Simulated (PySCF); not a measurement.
CH12AsNSi3 (SMILES CN[SiH2][As]([SiH3])[SiH3])

```csv
atom,x (Å),y (Å),z (Å)
C,3.3583,0.1225,-0.1228
N,2.0178,-0.0789,-0.6078
Si,0.6440,0.6187,0.1571
As,-1.1350,-0.0767,-1.1561
Si,-1.7732,-1.9483,0.0544
Si,-2.6744,1.3963,-0.2601
H,3.4412,1.1426,0.2440
H,3.6185,-0.5580,0.6962
H,4.0793,-0.0174,-0.9304
H,1.9083,-0.9863,-1.0381
H,0.8918,2.0695,0.1112
H,0.5339,0.2917,1.6010
H,-3.0690,-2.4506,-0.4265
H,-1.9111,-1.7489,1.5065
H,-0.8003,-3.0393,-0.1240
H,-2.3254,2.7780,-0.6184
H,-2.7981,1.3603,1.2067
H,-4.0153,1.1312,-0.8031
```

Geometry: GFN2-xTB.

Computed with CAM-B3LYP/def2-SVPD, SCF density, gas phase in PySCF.

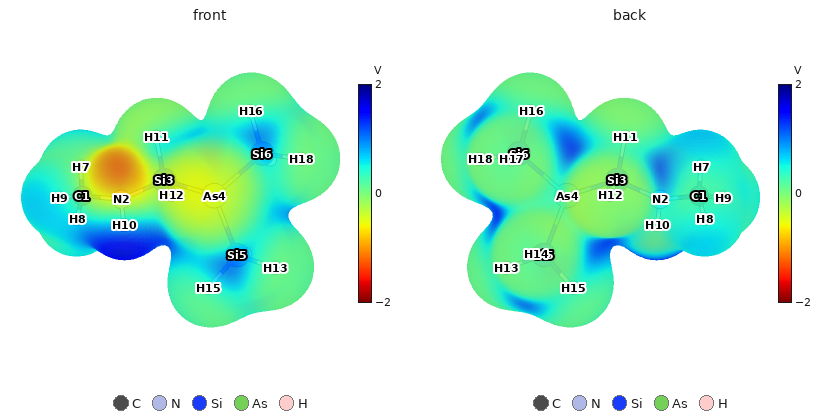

Figure 1. The electrostatic potential painted on the density surface at 0.002 e/bohr³, seen from the front and from behind; red is negative and blue positive.

Describe the electrostatic potential map.

The most negative region (about −1.0 V) lies over N2, the most positive (about +1.6 V) over H10. N2 is a likely acceptor of a hydrogen bond.

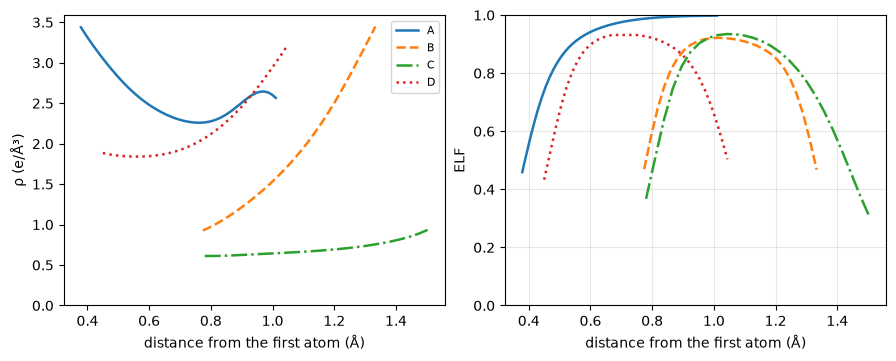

Figure 2. Electron density and electron localisation function along straight lines between neighbouring atoms. The curves leave out the atomic cores.

Which curve belongs to which contact (C–N, N–H, Si–As and Si–N)? The first atom named is at distance zero.

Curve A: N–H (1.01 Å): ρ is about 2.8 e/Å³ halfway; the ELF climbs to about 1 towards the hydrogen, as it does in any bond to H (an ordinary covalent bond to hydrogen). Curve B: Si–N (1.72 Å): ρ at the midpoint is about 1.1 e/Å³; the ELF peaks at about 0.90 between the atoms: a shared but strongly polarised pair. Curve C: Si–As (2.31 Å): ρ at the midpoint is about 0.68 e/Å³; the ELF peaks at about 0.95 between the atoms: a covalent bond. Curve D: C–N (1.44 Å): ρ is about 2 e/Å³ halfway; the ELF peaks at about 0.95 between the atoms, as expected for a shared electron pair.

The TDDFT CAM-B3LYP/def2-SVPD run behind this (18 atoms in its input) took 2.5 min on one thread of Arm Neoverse N1, with a peak memory of 1.1 GiB. The host was shared with other jobs, which can slow a run.
